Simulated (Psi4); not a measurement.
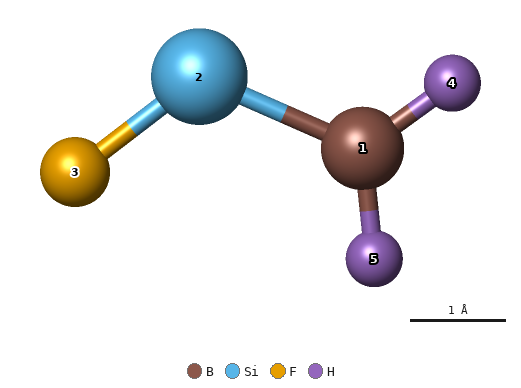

**Figure 1.** The structure (ball-and-stick view, seen at a tilt; atoms are numbered from 1 in the order of the input). Bond lengths as drawn: B–H 1.17 Å, B–Si 1.88 Å and F–Si 1.65 Å.

# Run report: BSiH2F, single-point calculation

System: BSiH2F, multiplicity 3, SMILES B[Si]F.
Method: HF/def2-QZVPD, UHF (Psi4 1.11).

The geometry comes from this level: GFN2-xTB.

### The input (calc.py)
```python
import psi4

psi4.set_memory('1600 MB')
psi4.set_num_threads(1)
psi4.set_output_file('run.log', False)

mol = psi4.geometry("""
0 3
B      0.234950     0.685700    -0.124130
Si    -0.890020    -0.807470    -0.293660
F     -0.519870    -2.176130     0.558950
H     -0.000350     1.667090    -0.717680
H      1.175290     0.630810     0.576520
units angstrom
symmetry c1
""")

options = {'basis': 'def2-QZVPD', 'reference': 'uhf', 'puream': True, 'scf_type': 'df', 'maxiter': 150}
psi4.set_options(options)

result = psi4.energy('hf')
print(f'total energy {result:.8f} hartree = {result * 27.211386:.5f} eV')
for k, v in sorted(psi4.core.scalar_variables().items()):
    print(f'{k:45s} {v:18.10f}')
```

Launch command:
```bash
python calc.py
```

### What the program printed
```
h
    h
    h

    -----------------------------------------------------------------------

   => Loading Basis Set <=

    Name: DEF2-QZVPD
    Role: ORBITAL
    Keyword: BASIS

         ---------------------------------------------------------
                                   SCF
                              UHF Reference
                        1 Threads,   1525 MiB Core
         ---------------------------------------------------------

  ==> Geometry <==

    Molecular point group: c1
    Full point group: C1

    Geometry (in Angstrom), charge = 0, multiplicity = 3:

       Center              X                  Y                   Z               Mass
    ------------   -----------------  -----------------  -----------------  -----------------
         B            0.751713440472     1.586838419705    -0.139039988243    11.009305360000
         SI          -0.373256559528     0.093668419705    -0.308569988243    27.976926534650
         F           -0.003106559528    -1.274991580295     0.544040011757    18.998403162730
         H            0.516413440472     2.568228419705    -0.732589988243     1.007825032230
         H            1.692053440472     1.531948419705     0.561610011757     1.007825032230

  Running in c1 symmetry.

  Rotational constants: A =      1.18208  B =      0.22113  C =      0.18628 [cm^-1]
  Rotational constants: A =  35437.73526  B =   6629.24460  C =   5584.55726 [MHz]
  Nuclear repulsion =   80.830231592822145

  Charge       = 0
  Multiplicity = 3
  Electrons    = 30
  Nalpha       = 16
  Nbeta        = 14

  ==> Algorithm <==

  SCF Algorithm Type is DF.
  DIIS enabled.
  MOM disabled.
  Fractional occupation disabled.
  Guess Type is SAD.
  Energy threshold   = 1.00e-06
  Density threshold  = 1.00e-06
  Integral threshold = 1.00e-12

  ==> Primary Basis <==

  Basis Set: DEF2-QZVPD
    Blend: DEF2-QZVPD
    Number of shells: 85
    Number of basis functions: 271
    Number of Cartesian functions: 330
    Spherical Harmonics?: true
    Max angular momentum: 4

   => Loading Basis Set <=

    Name: (DEF2-QZVPD AUX)
    Role: JKFIT
    Keyword: DF_BASIS_SCF

  ==> Integral Setup <==

  DFHelper Memory: AOs need 0.181 GiB; user supplied 1.118 GiB.
  SCF_SUBTYPE=INCORE selected. In-core MEM_DF algorithm will be used.
  Using in-core AOs.

  ==> MemDFJK: Density-Fitted J/K Matrices <==

    J tasked:                   Yes
    K tasked:                   Yes
    wK tasked:                   No
    Memory [MiB]:              1144
    Algorithm:                 Core
    Schwarz Cutoff:           1E-12
    Mask sparsity (%):       4.4526
    Fitting Condition:        1E-10

   => Auxiliary Basis Set <=

  Basis Set: (DEF2-QZVPD AUX)
    Blend: DEF2-UNIVERSAL-JKFIT
    Number of shells: 100
    Number of basis functions: 316
    Number of Cartesian functions: 377
    Spherical Harmonics?: true
    Max angular momentum: 4

  Minimum eigenvalue in the overlap matrix is 2.0628281390E-05.
  Reciprocal condition number of the overlap matrix is 2.1679183963E-06.
    Using symmetric orthogonalization.

  ==> Pre-Iterations <==

  SCF Guess: Superposition of Atomic Densities via on-the-fly atomic UHF (no occupation information).

   -------------------------
    Irrep   Nso     Nmo
   -------------------------
     A        271     271
   -------------------------
    Total     271     271
   -------------------------

  ==> Iterations <==

                           Total Energy        Delta E     RMS |[F,P]|

   @DF-UHF iter SAD:  -413.18556381427919   -4.13186e+02   0.00000e+00
   @DF-UHF iter   1:  -414.16642942094194   -9.80866e-01   1.50404e-03 DIIS/ADIIS
   @DF-UHF iter   2:  -414.23894057145742   -7.25112e-02   8.51833e-04 DIIS/ADIIS
   @DF-UHF iter   3:  -414.25755358659751   -1.86130e-02   1.81410e-04 DIIS/ADIIS
   @DF-UHF iter   4:  -414.26023152692693   -2.67794e-03   7.46874e-05 DIIS
   @DF-UHF iter   5:  -414.26140800194486   -1.17648e-03   4.01102e-05 DIIS
   @DF-UHF iter   6:  -414.26186791296311   -4.59911e-04   2.81242e-05 DIIS
   @DF-UHF iter   7:  -414.26225815605102   -3.90243e-04   1.74756e-05 DIIS
   @DF-UHF iter   8:  -414.26245869645351   -2.00540e-04   6.41319e-06 DIIS
   @DF-UHF iter   9:  -414.26247587749918   -1.71810e-05   2.31604e-06 DIIS
   @DF-UHF iter  10:  -414.26247773622839   -1.85873e-06   9.29090e-07 DIIS
   @DF-UHF iter  11:  -414.26247793550971   -1.99281e-07   3.54411e-07 DIIS
  Energy and wave function converged.

  ==> Post-Iterations <==

   @Spin Contamination Metric:   8.776233404E-03
   @S^2 Expected:                2.000000000E+00
   @S^2 Observed:                2.008776233E+00
   @S   Expected:                1.000000000E+00
   @S   Observed:                1.000000000E+00

    Orbital Energies [Eh]
    ---------------------

    Alpha Occupied:

       1A    -68.839880     2A    -26.290332     3A     -7.613394
       4A     -6.185081     5A     -4.294444     6A     -4.294126
       7A     -4.284663     8A     -1.584362     9A     -0.800232
      10A     -0.717056    11A     -0.668837    12A     -0.665679
      13A     -0.564204    14A     -0.515244    15A     -0.387773
      16A     -0.326076

    Alpha Virtual:

      17A      0.048180    18A      0.048753    19A      0.054628
      20A      0.071204    21A      0.102485    22A      0.104957
      23A      0.106583    24A      0.111081    25A      0.125743
      26A      0.140218    27A      0.151631    28A      0.157833
      29A      0.160459    30A      0.173847    31A      0.177686
      32A      0.181949    33A      0.184511    34A      0.211765
      35A      0.223147    36A      0.224463    37A      0.250227
      38A      0.265585    39A      0.283510    40A      0.298790
      41A      0.301115    42A      0.304008    43A      0.322221
      44A      0.337131    45A      0.343681    46A      0.354664
      47A      0.363822    48A      0.368905    49A      0.379471
      50A      0.394900    51A      0.413369    52A      0.423749
      53A      0.448914    54A      0.471944    55A      0.519044
      56A      0.556786    57A      0.568617    58A      0.571584
      59A      0.585234    60A      0.605596    61A      0.615961
      62A      0.628008    63A      0.652593    64A      0.678932
      65A      0.702894    66A      0.704470    67A      0.707421
      68A      0.745514    69A      0.757775    70A      0.770124
      71A      0.779961    72A      0.838736    73A      0.848699
      74A      0.866885    75A      0.871856    76A      0.887765
      77A      0.911481    78A      0.921393    79A      0.933215
      80A      0.942741    81A      0.974723    82A      0.975851
      83A      0.991243    84A      1.068742    85A      1.082207
      86A      1.095162    87A      1.106551    88A      1.108606
      89A      1.147728    90A      1.184523    91A      1.187659
      92A      1.241540    93A      1.253614    94A      1.308184
      95A      1.331191    96A      1.409461    97A      1.440001
      98A      1.486945    99A      1.499963   100A      1.502429
     101A      1.535240   102A      1.586297   103A      1.599477
     104A      1.633752   105A      1.664888   106A      1.705931
     107A      1.755009   108A      1.773061   109A      1.824066
     110A      1.847524   111A      1.885862   112A      1.921813
     113A      1.974796   114A      1.992916   115A      2.003487
     116A      2.013154   117A      2.062515   118A      2.099396
     119A      2.123957   120A      2.171355   121A      2.213010
     122A      2.221243   123A      2.240601   124A      2.252906
     125A      2.257876   126A      2.324026   127A      2.357946
     128A      2.380177   129A      2.399634   130A      2.405800
     131A      2.429215   132A      2.436751   133A      2.527812
     134A      2.539830   135A      2.571631   136A      2.624498
     137A      2.656311   138A      2.687082   139A      2.731688
     140A      2.748434   141A      2.840997   142A      2.843015
     143A      2.844528   144A      2.882629   145A      2.924433
     146A      2.937763   147A      2.960072   148A      3.004544
     149A      3.057818   150A      3.140049   151A      3.188127
     152A      3.217364   153A      3.247388   154A      3.281581
     155A      3.314164   156A      3.332115   157A      3.480815
     158A      3.586250   159A      3.602670   160A      3.716836
     161A      3.748168   162A      3.846219   163A      3.864618
     164A      3.917849   165A      3.939365   166A      3.945479
     167A      3.978557   168A      4.036345   169A      4.061957
     170A      4.099328   171A      4.260112   172A      4.332965
     173A      4.378771   174A      4.530812   175A      4.581778
     176A      4.592499   177A      4.642034   178A      4.736808
     179A      4.781968   180A      4.816008   181A      4.861667
     182A      4.878547   183A      4.897217   184A      5.007337
     185A      5.041154   186A      5.055520   187A      5.101231
     188A      5.115163   189A      5.158348   190A      5.166444
     191A      5.361798   192A      5.590987   193A      5.658879
     194A      5.715322   195A      5.775651   196A      5.940471
     197A      5.982043   198A      6.125277   199A      6.142828
     200A      6.181294   201A      6.284200   202A      6.297314
     203A      6.300391   204A      6.376256   205A      6.483740
     206A      6.493183   207A      6.969460   208A      6.978793
     209A      6.998449   210A      7.094181   211A      7.156493
     212A      7.279837   213A      7.326571   214A      7.428383
     215A      7.514871   216A      7.568535   217A      7.672043
     218A      7.730935   219A      7.760292   220A      7.767802
     221A      7.905572   222A      7.964587   223A      8.068724
     224A      8.457578   225A      8.621781   226A      8.636892
     227A      8.722836   228A      8.870019   229A      8.910982
     230A      9.033096   231A      9.053037   232A      9.159234
     233A      9.200883   234A      9.334604   235A      9.411399
     236A      9.771041   237A      9.856205   238A     10.040228
     239A     10.804688   240A     11.981718   241A     12.001717
     242A     12.007785   243A     12.008983   244A     12.010488
     245A     12.030513   246A     12.030561   247A     12.076460
     248A     12.083353   249A     12.109097   250A     12.596213
     251A     13.394143   252A     15.295974   253A     15.298688
     254A     15.422049   255A     15.440109   256A     15.656345
     257A     15.711396   258A     15.803995   259A     16.318448
     260A     16.734845   261A     16.764043   262A     16.951242
     263A     17.010927   264A     17.227148   265A     17.495929
     266A     20.488384   267A     55.819714   268A     59.310007
     269A    104.495944   270A    289.113225   271A    319.713137

    Beta Occupied:

       1A    -68.829933     2A    -26.285005     3A     -7.606124
       4A     -6.171736     5A     -4.279564     6A     -4.271744
       7A     -4.270181     8A     -1.569723     9A     -0.743059
      10A     -0.687716    11A     -0.647000    12A     -0.646973
      13A     -0.511548    14A     -0.480360

    Beta Virtual:

      15A      0.006283    16A      0.012186    17A      0.050844
      18A      0.070841    19A      0.087404    20A      0.098248
      21A      0.109718    22A      0.111947    23A      0.115954
      24A      0.127190    25A      0.134142    26A      0.148903
      27A      0.161568    28A      0.164697    29A      0.176252
      30A      0.180172    31A      0.185237    32A      0.192696
      33A      0.195909    34A      0.218994    35A      0.226766
      36A      0.239087    37A      0.272076    38A      0.285397
      39A      0.301312    40A      0.303370    41A      0.317985
      42A      0.325315    43A      0.349439    44A      0.357595
      45A      0.358670    46A      0.360934    47A      0.373017
      48A      0.385498    49A      0.402156    50A      0.427263
      51A      0.431764    52A      0.441369    53A      0.458044
      54A      0.484272    55A      0.534945    56A      0.571050
      57A      0.584062    58A      0.588057    59A      0.594241
      60A      0.615617    61A      0.632329    62A      0.632624
      63A      0.661402    64A      0.683206    65A      0.711177
      66A      0.725168    67A      0.728989    68A      0.752935
      69A      0.769827    70A      0.784486    71A      0.797879
      72A      0.868921    73A      0.879020    74A      0.881348
      75A      0.895504    76A      0.902066    77A      0.937584
      78A      0.941295    79A      0.957639    80A      0.967845
      81A      0.987188    82A      0.987491    83A      1.015354
      84A      1.078973    85A      1.103205    86A      1.107964
      87A      1.121444    88A      1.123737    89A      1.165683
      90A      1.194058    91A      1.196714    92A      1.250428
      93A      1.277676    94A      1.316791    95A      1.340000
      96A      1.419850    97A      1.455853    98A      1.494762
      99A      1.516345   100A      1.518690   101A      1.549875
     102A      1.593542   103A      1.608311   104A      1.639934
     105A      1.672959   106A      1.716186   107A      1.769283
     108A      1.792921   109A      1.829712   110A      1.861295
     111A      1.892894   112A      1.929993   113A      1.989932
     114A      2.005309   115A      2.013442   116A      2.028177
     117A      2.079052   118A      2.105551   119A      2.133263
     120A      2.179054   121A      2.230246   122A      2.235039
     123A      2.251300   124A      2.261209   125A      2.270400
     126A      2.353790   127A      2.374417   128A      2.399925
     129A      2.421436   130A      2.423829   131A      2.445659
     132A      2.461052   133A      2.537485   134A      2.556789
     135A      2.581517   136A      2.635064   137A      2.666090
     138A      2.689030   139A      2.740145   140A      2.753692
     141A      2.842780   142A      2.845311   143A      2.855818
     144A      2.895742   145A      2.941599   146A      2.945168
     147A      2.965343   148A      3.016700   149A      3.063541
     150A      3.147011   151A      3.193637   152A      3.228281
     153A      3.250942   154A      3.286697   155A      3.326215
     156A      3.341149   157A      3.482651   158A      3.588900
     159A      3.606258   160A      3.720033   161A      3.751355
     162A      3.857360   163A      3.873233   164A      3.923234
     165A      3.954105   166A      3.955034   167A      3.987338
     168A      4.042954   169A      4.068383   170A      4.107853
     171A      4.265569   172A      4.343781   173A      4.385507
     174A      4.540199   175A      4.584289   176A      4.594442
     177A      4.651357   178A      4.740253   179A      4.791089
     180A      4.819469   181A      4.867163   182A      4.881156
     183A      4.900862   184A      5.012563   185A      5.045937
     186A      5.061025   187A      5.104827   188A      5.119941
     189A      5.163947   190A      5.171035   191A      5.367470
     192A      5.594295   193A      5.666557   194A      5.722657
     195A      5.782605   196A      5.944401   197A      5.988306
     198A      6.131013   199A      6.151230   200A      6.186645
     201A      6.288365   202A      6.300215   203A      6.302557
     204A      6.377975   205A      6.485717   206A      6.493968
     207A      6.974529   208A      6.984148   209A      7.000800
     210A      7.100642   211A      7.156970   212A      7.281361
     213A      7.328075   214A      7.432300   215A      7.515714
     216A      7.569324   217A      7.672871   218A      7.732223
     219A      7.761646   220A      7.768297   221A      7.907943
     222A      7.965625   223A      8.068894   224A      8.457528
     225A      8.621680   226A      8.636886   227A      8.722667
     228A      8.870784   229A      8.911139   230A      9.033491
     231A      9.053115   232A      9.159466   233A      9.201218
     234A      9.334510   235A      9.411417   236A      9.771307
     237A      9.856194   238A     10.040495   239A     10.806003
     240A     11.991956   241A     12.003005   242A     12.009721
     243A     12.010481   244A     12.016623   245A     12.031994
     246A     12.032217   247A     12.077926   248A     12.085221
     249A     12.110710   250A     12.610336   251A     13.399530
     252A     15.299666   253A     15.302359   254A     15.425468
     255A     15.443494   256A     15.659825   257A     15.714846
     258A     15.807435   259A     16.323234   260A     16.739926
     261A     16.769268   262A     16.955389   263A     17.014820
     264A     17.233650   265A     17.500498   266A     20.491800
     267A     55.822003   268A     59.316445   269A    104.497194
     270A    289.113840   271A    319.716515

    Final Occupation by Irrep:
              A
    DOCC [    14 ]
    SOCC [     2 ]
    NA   [    16 ]
    NB   [    14 ]

  @DF-UHF Final Energy:  -414.26247793550971

   => Energetics <=

    Nuclear Repulsion Energy =             80.8302315928221446
    One-Electron Energy =                -735.1534182500467978
    Two-Electron Energy =                 240.0607087217149171
    Total Energy =                       -414.2624779355096507

  UHF NO Occupations:
  HONO-2 :   14  A 1.9965803
  HONO-1 :   15  A 1.0000000
  HONO-0 :   16  A 1.0000000
  LUNO+0 :   17  A 0.0034197
  LUNO+1 :   18  A 0.0004079
  LUNO+2 :   19  A 0.0002766
  LUNO+3 :   20  A 0.0001441

Computation Completed

Properties will be evaluated at   0.000000,   0.000000,   0.000000 [a0]

Properties computed using the SCF density matrix

 Multipole Moments:

 ------------------------------------------------------------------------------------
     Multipole            Electronic (a.u.)      Nuclear  (a.u.)        Total (a.u.)
 ------------------------------------------------------------------------------------

 L = 1.  Multiply by 2.5417464519 to convert [e a0] to [Debye]
 Dipole X            :         -1.6564966            1.3482879           -0.3082087
 Dipole Y            :         -3.2511585            3.5353045            0.2841461
 Dipole Z            :          0.2048455           -0.5476420           -0.3427965
 Magnitude           :                                                    0.5415173

 ------------------------------------------------------------------------------------

	total time  =          8 seconds =       0.13 minutes
```

### Standard output
```
total energy -414.26247794 hartree = -11272.65619 eV
CURRENT ENERGY                                   -414.2624779355
CURRENT REFERENCE ENERGY                         -414.2624779355
DD SOLVATION ENERGY                                 0.0000000000
HF KINETIC ENERGY                                 414.2331478459
HF POTENTIAL ENERGY                              -828.4956257814
HF TOTAL ENERGY                                  -414.2624779355
HF VIRIAL RATIO                                     2.0000708058
NUCLEAR REPULSION ENERGY                           80.8302315928
ONE-ELECTRON ENERGY                              -735.1534182500
PCM POLARIZATION ENERGY                             0.0000000000
PE ENERGY                                           0.0000000000
SCF ITERATION ENERGY                             -414.2624779355
SCF ITERATIONS                                     11.0000000000
SCF TOTAL ENERGY                                 -414.2624779355
TWO-ELECTRON ENERGY                               240.0607087217
```

### Summary

| quantity | value |
| --- | --- |
| outcome | converged |
| total energy | −414.262478 hartree |
| basis functions | 271 |
| ⟨S²⟩ | 2.009 |
| dipole moment | 1.38 D |
| hardware | 1 thread of Intel Xeon @ 2.70GHz, 189 GiB of memory available, shared host |
| wall time | 11 s |
| peak memory | 0.43 GiB |
